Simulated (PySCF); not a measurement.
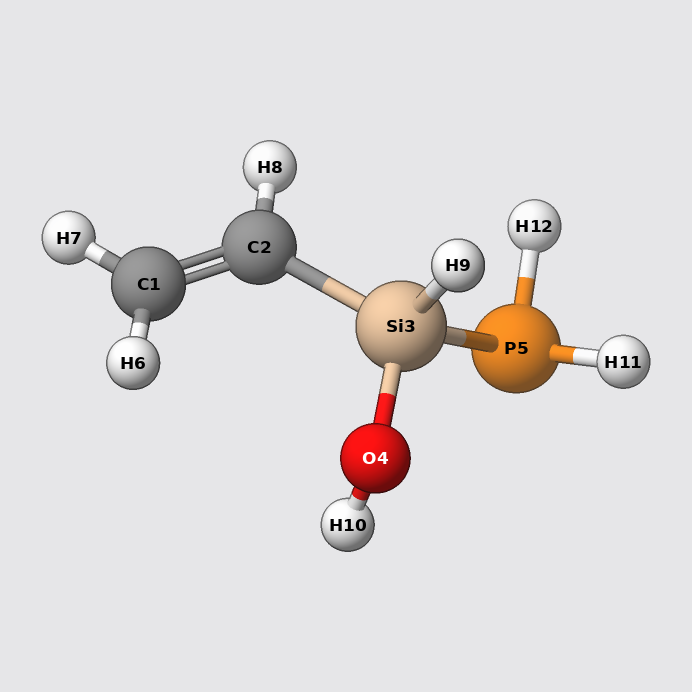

The geometry was computed by an optimisation with GFN2-xTB. No frequency run is at hand to confirm it as a minimum. Properties computed with B3LYP/pcJ-1 indirect spin-spin coupling, non-relativistic, gas phase (PySCF 2.14.0). Isotopes: 13C, 1H, 17O, 31P, 29Si.

Give the spin–spin coupling constants of these pairs, with the number of bonds between them: Si3/P5, Si3/O4, P5/H11, C2/P5, Si3/H8, P5/H9, Si3/H6, Si3/H7, P5/H10.

```json
{"pair": "Si3, P5", "bonds apart": "1", "J (Hz)": "37.1"}
{"pair": "Si3, O4", "bonds apart": "1", "J (Hz)": "−29.3"}
{"pair": "P5, H11", "bonds apart": "1", "J (Hz)": "198.0"}
{"pair": "C2, P5", "bonds apart": "2", "J (Hz)": "20.9"}
{"pair": "Si3, H8", "bonds apart": "2", "J (Hz)": "−16.7"}
{"pair": "P5, H9", "bonds apart": "2", "J (Hz)": "−1.4"}
{"pair": "Si3, H6", "bonds apart": "3", "J (Hz)": "−11.6"}
{"pair": "Si3, H7", "bonds apart": "3", "J (Hz)": "−19.0"}
{"pair": "P5, H10", "bonds apart": "3", "J (Hz)": "−1.3"}
```

The geometry is semi-empirical. Around P, Si such bond lengths and angles can be off by a tenth of an ångström or more and by several degrees, and values that hang on the shape move with them.

Timing: the B3LYP/pcJ-1 indirect spin-spin coupling run behind this (12 atoms in its input) needed 26 s of wall time on one thread (processor not recorded).
